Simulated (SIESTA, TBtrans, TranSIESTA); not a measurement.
## Green-function transport: 3 atomic layers of Si(001) between CoSi2(001) leads (relaxed at zero bias, lead layers held)

A study of how the conductance of 3 atomic layers of Si(001) between CoSi2(001) leads (relaxed at zero bias, lead layers held) changes with the level of theory. The current runs along the third cell vector; the first and last atoms are layers of the leads.

Method: PBE, numerical atomic orbitals (DZP), PseudoDojo norm-conserving files converted to PSML; other levels are named step by step, in the first sound run; inputs show where later runs differ, in SIESTA 5.4.2, TranSIESTA 5.4.2 and TBtrans 5.4.2.

**1. Starting point**

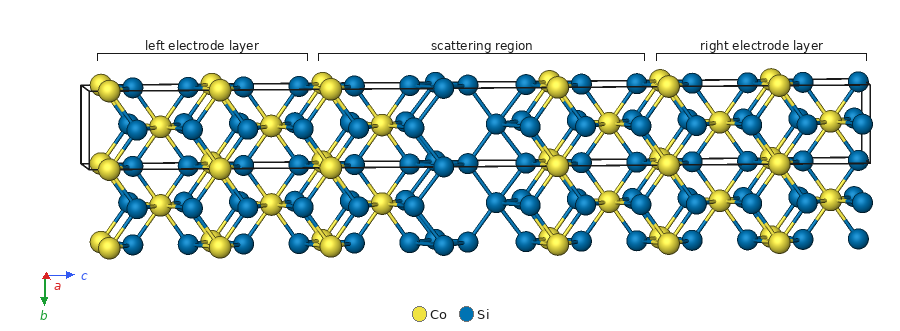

The cell as given, from the side, with the c axis across the page (cobalt yellow, silicon blue). 1×2×1 cells are drawn. Some periodic images of atoms are drawn too.

The cell holds 41 atoms: 12 Co and 29 Si. Its edges and angles: a = 3.818 Å, b = 3.818 Å, c = 38.067 Å, α = 90.0°, β = 90.0°, γ = 90.0°. Regions: left electrode layer, 12 atoms (4 Co and 8 Si); scattering region, 17 atoms (4 Co and 13 Si); right electrode layer, 12 atoms (4 Co and 8 Si). The structure's axis is c.

**2. Relaxation with the leads held**

Contact distances set the coupling to the leads, so they are relaxed before any transport step; the lead layers are held so that they stay copies of the electrode cell.

The input, RELAX.fdf:

```
SystemLabel RELAX
NumberOfAtoms 41
NumberOfSpecies 2
%block ChemicalSpeciesLabel
  1 27 Co
  2 14 Si
%endblock ChemicalSpeciesLabel
LatticeConstant 1.0 Ang
%block LatticeVectors
  3.818377 0.000000 0.000000
  0.000000 3.818377 0.000000
  0.000000 0.000000 38.066500
%endblock LatticeVectors
AtomicCoordinatesFormat Ang
%block AtomicCoordinatesAndAtomicSpecies
  0.000000 0.000000 0.675000 1
  1.909188 0.000000 2.025000 2
  0.000000 1.909188 2.025000 2
  1.909188 1.909188 3.375000 1
  1.909188 0.000000 4.725000 2
  0.000000 1.909188 4.725000 2
  0.000000 0.000000 6.075000 1
  1.909188 0.000000 7.425000 2
  0.000000 1.909188 7.425000 2
  1.909188 1.909188 8.775000 1
  1.909188 0.000000 10.125000 2
  0.000000 1.909188 10.125000 2
  0.000000 0.000000 11.475000 1
  1.909188 0.000000 12.825000 2
  0.000000 1.909188 12.825000 2
  1.909188 1.909188 14.175000 1
  1.909188 0.000000 15.525000 2
  0.000000 1.909188 15.525000 2
  0.000000 0.000000 16.975000 2
  1.909188 0.000000 18.358250 2
  1.909188 1.909188 19.741500 2
  1.909188 0.000000 21.191500 2
  0.000000 1.909188 21.191500 2
  0.000000 0.000000 22.541500 1
  1.909188 0.000000 23.891500 2
  0.000000 1.909188 23.891500 2
  1.909188 1.909188 25.241500 1
  1.909188 0.000000 26.591500 2
  0.000000 1.909188 26.591500 2
  0.000000 0.000000 27.941500 1
  1.909188 0.000000 29.291500 2
  0.000000 1.909188 29.291500 2
  1.909188 1.909188 30.641500 1
  1.909188 0.000000 31.991500 2
  0.000000 1.909188 31.991500 2
  0.000000 0.000000 33.341500 1
  1.909188 0.000000 34.691500 2
  0.000000 1.909188 34.691500 2
  1.909188 1.909188 36.041500 1
  1.909188 0.000000 37.391500 2
  0.000000 1.909188 37.391500 2
%endblock AtomicCoordinatesAndAtomicSpecies
XC.Functional GGA
XC.Authors PBE
PAO.BasisSize DZP
PAO.EnergyShift 0.01 Ry
PAO.SplitNorm 0.15
Mesh.Cutoff 250 Ry
ElectronicTemperature 800 K
Spin non-polarized
MaxSCFIterations 70
SCF.MustConverge true
SCF.DM.Tolerance 0.001
SCF.H.Tolerance 0.01 eV
SCF.Mixer.Method Pulay
SCF.Mixer.Weight 0.05
SCF.Mixer.History 10
WriteMullikenPop 1
%block kgrid.MonkhorstPack
  5 0 0 0.0
  0 5 0 0.0
  0 0 1 0.0
%endblock kgrid.MonkhorstPack
Diag.ParallelOverK true
MD.TypeOfRun Broyden
MD.Steps 16
MD.MaxForceTol 0.08 eV/Ang
MD.MaxDispl 0.15 Ang
Geometry.Must.Converge false
WriteForces true
WriteMDXmol true
%block Geometry.Constraints
  atom [1 -- 12]
  atom [30 -- 41]
%endblock Geometry.Constraints
```

Run with:

```
OMP_NUM_THREADS=1 mpirun -n 4 siesta RELAX.fdf > relax.out
```

What it wrote:

```text
[set-up: chosen lines alone; mixer, timer, moment and ruler lines and repeats of a warning are left out throughout]
                           *  WELCOME TO SIESTA  *
reinit: Reading from file RELAX.fdf
reinit: System Label: RELAX
Semicore shell(s) with  8 electrons included in the valence for Co
%block PAO.Basis                 # Define Basis set
# WARNING: This information might be incomplete!
Co                    5                    # Species label, number of l-shells
 n=3   0   1                         # n, l, Nzeta
   2.290
   1.000
 n=4   0   2                         # n, l, Nzeta
   6.393      4.640
   1.000      1.000
 n=3   1   1                         # n, l, Nzeta
   2.537
   1.000
 n=4   1   1                         # n, l, Nzeta
   6.393
   1.000
 n=3   2   2                         # n, l, Nzeta
   3.921      2.439
   1.000      1.000
Si                    2                    # Species label, number of l-shells
 n=3   0   2                         # n, l, Nzeta
   5.392      3.847
   1.000      1.000
 n=3   1   2 P   1                   # n, l, Nzeta, Polarization, NzetaPol
   6.844      4.952
   1.000      1.000
%endblock PAO.Basis
siesta: System type = bulk
initatomlists: Number of atoms, orbitals, and projectors:     41   605   738
redata: Spin configuration                          = none
redata: Mesh Cutoff                                 =   250.0000 Ry
redata: Max. number of SCF Iter                     =       70
Total number of electrons:   320.000000
siesta: k-grid: Number of k-points = 13
  [ 1 -- 12 ]
  [ 30 -- 41 ]
                        Begin Broyden opt. move =      0
Attempting to read DM from file... Failed...
InitMesh: MESH = 40 x 40 x 384 = 614400
InitMesh: Mesh cutoff (required, used) =   250.000   281.241 Ry
[...]
iscf     Eharris(eV)        E_KS(eV)     FreeEng(eV)     dDmax    Ef(eV) dHmax(eV)
   scf:    1   -52458.527080   -53077.959950   -53078.363035  1.710628 -3.525482 37.502917
   scf:    2   -52675.686486   -53043.296064   -53043.463321  0.199045 -4.148904108.243588
   scf:    3   -53197.957939   -53244.266993   -53244.534870  0.114415 -4.140817 32.777044
   scf:    4   -53264.931340   -53271.571594   -53271.821284  0.085512 -4.328498 22.408541
   scf:    5   -53312.609935   -53299.345356   -53299.556382  0.054882 -4.575747 14.132971
   scf:    6   -53307.352926   -53307.376827   -53307.604956  0.041087 -4.704885  4.734206
   scf:    7   -53308.008476   -53307.791526   -53308.018358  0.013193 -4.720173  1.256981
   scf:    8   -53308.252525   -53308.036712   -53308.265182  0.023426 -4.719366  0.783753
   scf:    9   -53308.147678   -53308.096915   -53308.325979  0.007434 -4.718404  1.127398
   scf:   10   -53308.625782   -53308.379494   -53308.611970  0.042921 -4.712159  0.460808
   scf:   11   -53308.511733   -53308.471190   -53308.706975  0.030510 -4.707359  0.950021
   scf:   12   -53308.497381   -53308.495681   -53308.731324  0.007475 -4.706331  0.202414
[... 115 or more further cycles, with the geometry moves between them ...]
   scf:    4   -53348.961337   -53187.333353   -53187.479545  0.127246 -4.690564 80.831293
   scf:    5   -53335.458993   -53278.516394   -53278.696487  0.052935 -4.728952 39.552836
   scf:    6   -53318.356928   -53307.003694   -53307.220364  0.054985 -4.712220 10.446286
   scf:    7   -53303.298433   -53308.018999   -53308.254405  0.018937 -4.682340  7.484974
   scf:    8   -53308.740174   -53308.908727   -53309.137493  0.008712 -4.691055  2.623841
   scf:    9   -53308.688703   -53308.888479   -53309.113102  0.004354 -4.696356  2.853111
   scf:   10   -53308.970801   -53309.007837   -53309.233961  0.003176 -4.693267  0.823076
   scf:   11   -53309.008421   -53309.009374   -53309.236030  0.000505 -4.692229  0.699573
   scf:   12   -53309.019387   -53309.017019   -53309.243878  0.000694 -4.692037  0.131887
   scf:   13   -53309.009619   -53309.015185   -53309.242242  0.000616 -4.691914  0.364786
   scf:   14   -53309.017361   -53309.017318   -53309.244224  0.000419 -4.692205  0.013877
   scf:   15   -53309.017283   -53309.017303   -53309.244230  0.000059 -4.692237  0.004700
SCF Convergence by DM+H criterion
max |DM_out - DM_in|         :     0.0000592257
max |H_out - H_in|      (eV) :     0.0047001205
SCF cycle converged after 15 iterations
[...]
siesta: E_KS(eV) =           -53309.0173
[...]
Max    0.064561    constrained
[...]
outcoor: Relaxed atomic coordinates (Ang):
[...]
siesta: Final energy (eV):
siesta:  Band Struct. =   -8879.036772
siesta:       Kinetic =   23442.232804
siesta:       Hartree =   36201.142207
siesta:         Edftu =       0.000000
siesta:       Eso     =       0.000000
siesta:    Ext. field =       0.000000
siesta:         Exch. =   -9831.774510
siesta:         Corr. =    -587.079642
siesta:     Bulk bias =       0.000000
siesta:   Exch.-corr. =  -10418.854152
siesta:  Ion-electron =  -96520.299230
siesta:       Ion-ion =   -6013.238932
siesta:       Ekinion =       0.000000
siesta: D3 dispersion =       0.000000
siesta:         Total =  -53309.017303
siesta:         Fermi =      -4.692237
[...]
WARNING: BASIS_ENTHALPY and BASIS_HARRIS_ENTHALPY files are deprecated. They will be removed in future releases.
[...]
Job completed
Job completed
```

Elapsed: 14 min, on 4 MPI ranks of Arm Neoverse V1, shared host; peak memory 1.7 GiB.

The steps of the relaxation:

```csv
step,energy less that of the first step (eV)
1,0.0000
2,-0.2308
3,-0.4245
4,-0.4388
5,-0.4734
6,-0.4867
7,-0.5021
8,-0.5116
```

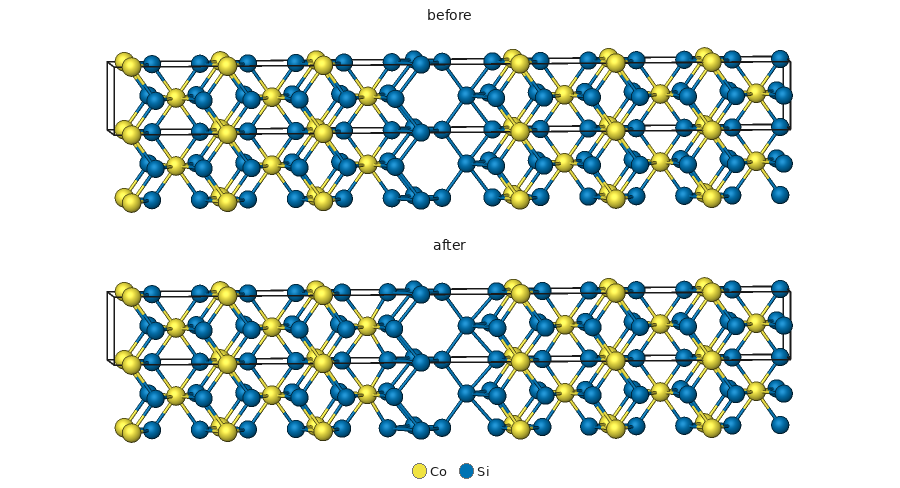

Before and after, at one scale.

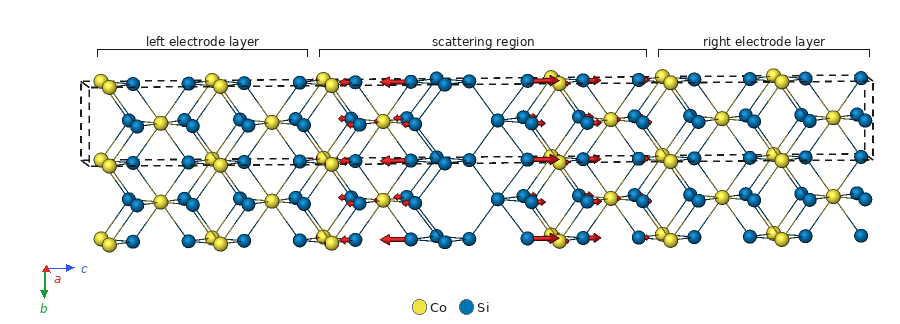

Displacements in the relaxation, exaggerated; the longest in the cell stands for 0.23 Å. 1×2×1 cells are drawn. Some periodic images of atoms are drawn too.

The atoms that moved most (Å):

```csv
atom,dx,dy,dz,length
Si22,0.000,0.000,0.233,0.233
Si17,0.000,0.000,-0.226,0.226
Si25,0.000,0.000,0.112,0.112
Si14,0.000,0.000,-0.095,0.095
Si26,0.000,0.000,0.081,0.081
Si23,0.000,0.000,0.076,0.076
Si18,0.000,0.000,-0.071,0.071
Si15,0.000,0.000,-0.067,0.067
```

Numbers from this step:

- free energy: -53309.2442 eV
- Fermi energy: -4.692 eV
- orbitals: 605
- largest force component on a free atom: 0.06456 eV/Å
- geometry steps: 9

The path lists 8 of the run's 9 geometries; the energy of the last one is missing from the table. From the first geometry to the last the energy changes by -0.516 eV.

**3. One principal layer of the lead**

This step: PBE, numerical atomic orbitals (DZP), PseudoDojo norm-conserving files converted to PSML; periodic bulk run (SIESTA 5.4.2).

System of this step: principal layer of the lead. The structure is cubic, space group Fm-3m (No. 225). Conventional cell: a = 5.400 Å, b = 5.400 Å, c = 5.400 Å, α = 90.00°, β = 90.00°, γ = 90.00°. Nearest to Co lie 8 Si at 2.34 Å. Nearest to Si lie 4 Co at 2.34 Å. Farther neighbours are not listed.

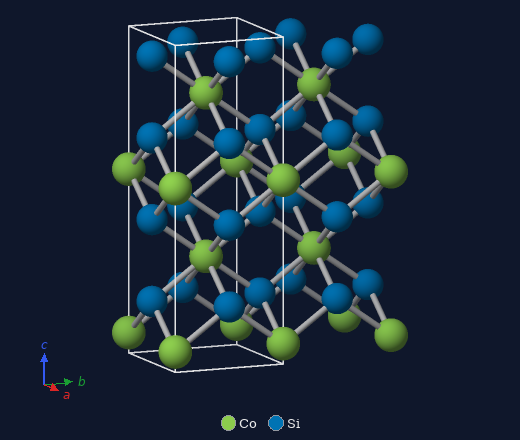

The cell of this step (cobalt green, silicon blue). 1×2×1 cells are drawn. Some periodic images of atoms are drawn too.

The half-infinite leads enter through self-energies, which come from the Hamiltonian of one bulk principal layer. This run also gives the lead's Fermi level, to which the junction is matched.

The input, ELEC.fdf:

```
SystemLabel ELEC
NumberOfAtoms 12
NumberOfSpecies 2
%block ChemicalSpeciesLabel
  1 27 Co
  2 14 Si
%endblock ChemicalSpeciesLabel
LatticeConstant 1.0 Ang
%block LatticeVectors
  3.818377 0.000000 0.000000
  0.000000 3.818377 0.000000
  0.000000 0.000000 10.800000
%endblock LatticeVectors
AtomicCoordinatesFormat Ang
%block AtomicCoordinatesAndAtomicSpecies
  0.000000 0.000000 0.675000 1
  1.909188 0.000000 2.025000 2
  0.000000 1.909188 2.025000 2
  1.909188 1.909188 3.375000 1
  1.909188 0.000000 4.725000 2
  0.000000 1.909188 4.725000 2
  0.000000 0.000000 6.075000 1
  1.909188 0.000000 7.425000 2
  0.000000 1.909188 7.425000 2
  1.909188 1.909188 8.775000 1
  1.909188 0.000000 10.125000 2
  0.000000 1.909188 10.125000 2
%endblock AtomicCoordinatesAndAtomicSpecies
XC.Functional GGA
XC.Authors PBE
PAO.BasisSize DZP
PAO.EnergyShift 0.01 Ry
PAO.SplitNorm 0.15
Mesh.Cutoff 300 Ry
ElectronicTemperature 300 K
Spin non-polarized
MaxSCFIterations 200
SCF.MustConverge true
SCF.DM.Tolerance 0.0001
SCF.H.Tolerance 0.001 eV
SCF.Mixer.Method Pulay
SCF.Mixer.Weight 0.05
SCF.Mixer.History 10
WriteMullikenPop 1
%block kgrid.MonkhorstPack
  8 0 0 0.0
  0 8 0 0.0
  0 0 10 0.0
%endblock kgrid.MonkhorstPack
Diag.ParallelOverK true
TS.HS.Save true
TS.DE.Save true
```

Run with:

```
OMP_NUM_THREADS=1 mpirun -n 4 siesta ELEC.fdf > dzp.lead.out
```

What it wrote:

```text
[set-up: chosen lines alone; mixer, timer, moment and ruler lines and repeats of a warning are left out throughout]
                           *  WELCOME TO SIESTA  *
reinit: Reading from file ELEC.fdf
reinit: System Label: ELEC
Semicore shell(s) with  8 electrons included in the valence for Co
%block PAO.Basis                 # Define Basis set
# WARNING: This information might be incomplete!
Co                    5                    # Species label, number of l-shells
 n=3   0   1                         # n, l, Nzeta
   2.290
   1.000
 n=4   0   2                         # n, l, Nzeta
   6.393      4.640
   1.000      1.000
 n=3   1   1                         # n, l, Nzeta
   2.537
   1.000
 n=4   1   1                         # n, l, Nzeta
   6.393
   1.000
 n=3   2   2                         # n, l, Nzeta
   3.921      2.439
   1.000      1.000
Si                    2                    # Species label, number of l-shells
 n=3   0   2                         # n, l, Nzeta
   5.392      3.847
   1.000      1.000
 n=3   1   2 P   1                   # n, l, Nzeta, Polarization, NzetaPol
   6.844      4.952
   1.000      1.000
%endblock PAO.Basis
siesta: System type = bulk
initatomlists: Number of atoms, orbitals, and projectors:     12   180   216
redata: Spin configuration                          = none
redata: Mesh Cutoff                                 =   300.0000 Ry
redata: Max. number of SCF Iter                     =      200
Total number of electrons:   100.000000
siesta: k-grid: Number of k-points = 360
Attempting to read DM from file... Failed...
InitMesh: MESH = 40 x 40 x 120 = 192000
InitMesh: Mesh cutoff (required, used) =   300.000   303.294 Ry
[...]
iscf     Eharris(eV)        E_KS(eV)     FreeEng(eV)     dDmax    Ef(eV) dHmax(eV)
   scf:    1   -17336.804356   -17513.898288   -17513.916211  1.617248 -3.523756 27.320898
   scf:    2   -17588.648639   -17556.135312   -17556.146834  0.121658 -4.101057 16.352059
   scf:    3   -17581.732503   -17578.272632   -17578.281596  0.139563 -4.805330  1.008269
   scf:    4   -17577.541704   -17578.135657   -17578.142839  0.069193 -4.886123  1.768895
   scf:    5   -17578.685868   -17578.592527   -17578.602638  0.065020 -4.789365  0.022102
   scf:    6   -17578.592077   -17578.592330   -17578.602472  0.000176 -4.788233  0.047811
   scf:    7   -17578.592452   -17578.592639   -17578.602754  0.002239 -4.790715  0.028105
   scf:    8   -17578.591873   -17578.592463   -17578.602660  0.000478 -4.787688  0.042551
   scf:    9   -17578.592709   -17578.592684   -17578.602826  0.000353 -4.789801  0.006304
   scf:   10   -17578.592683   -17578.592684   -17578.602825  0.000012 -4.789860  0.007629
mix: Pulay -- inversion failed, > SVD [rank/size] 4 / 9
   scf:   11   -17578.592670   -17578.592680   -17578.602830  0.000056 -4.789507  0.000696
SCF Convergence by DM+H criterion
max |DM_out - DM_in|         :     0.0000563071
max |H_out - H_in|      (eV) :     0.0006962394
SCF cycle converged after 11 iterations
[...]
siesta: E_KS(eV) =           -17578.5927
[...]
Max    0.000006    constrained
[...]
siesta: Final energy (eV):
siesta:  Band Struct. =   -2894.573006
siesta:       Kinetic =    7741.736032
siesta:       Hartree =    6488.271804
siesta:         Edftu =       0.000000
siesta:       Eso     =       0.000000
siesta:    Ext. field =       0.000000
siesta:         Exch. =   -3214.532968
siesta:         Corr. =    -186.558285
siesta:     Bulk bias =       0.000000
siesta:   Exch.-corr. =   -3401.091253
siesta:  Ion-electron =  -20954.099549
siesta:       Ion-ion =   -7453.409713
siesta:       Ekinion =       0.000000
siesta: D3 dispersion =       0.000000
siesta:         Total =  -17578.592680
siesta:         Fermi =      -4.789507
[...]
WARNING: BASIS_ENTHALPY and BASIS_HARRIS_ENTHALPY files are deprecated. They will be removed in future releases.
[...]
Mulliken Atomic Populations:
Atom #   charge [q] valence [e]  Species
     1     0.385540   16.614460  Co
     2    -0.192770    4.192770  Si
     3    -0.192770    4.192770  Si
     4     0.385540   16.614460  Co
     5    -0.192770    4.192770  Si
     6    -0.192770    4.192770  Si
     7     0.385540   16.614460  Co
     8    -0.192770    4.192770  Si
     9    -0.192770    4.192770  Si
    10     0.385540   16.614460  Co
    11    -0.192770    4.192770  Si
    12    -0.192770    4.192770  Si
--------------------
 Total    -0.000000
[...]
Job completed
Job completed
```

Wall time 48 s (4 MPI ranks); peak memory 0.9 GiB.

This step gave:

```yaml
free_energy: -17578.6028 eV
fermi_energy: -4.790 eV
orbitals: 180
largest_coupling_past_the_next_principal_layer: 0 eV
```

SIESTA lists orbital radii in bohr. The longest on the lead's atoms, 6.84 bohr, is 3.62 Å, so two such orbitals overlap up to 7.24 Å; the nearest atoms of layers two apart are 12.30 Å apart. The projectors of the pseudopotentials let the Hamiltonian reach a little farther than the overlap.

The open system couples each principal layer to its neighbours alone. The stored Hamiltonian has no element past the next layer.

(Continued in part 2 of 4.)

[Logs are printed without paths, hosts, clocks, repeated set-up lines and the standing remarks that a program may print on its own settings, such as how far it seeks lower states.]

[Hosts, paths, dates, database ids (printed as entryN), source tags and the programs' standing remarks are cut or masked in the printed files.]

[The hand estimate by Mott's formula is printed only where it lies within 25 % of the full integral.]
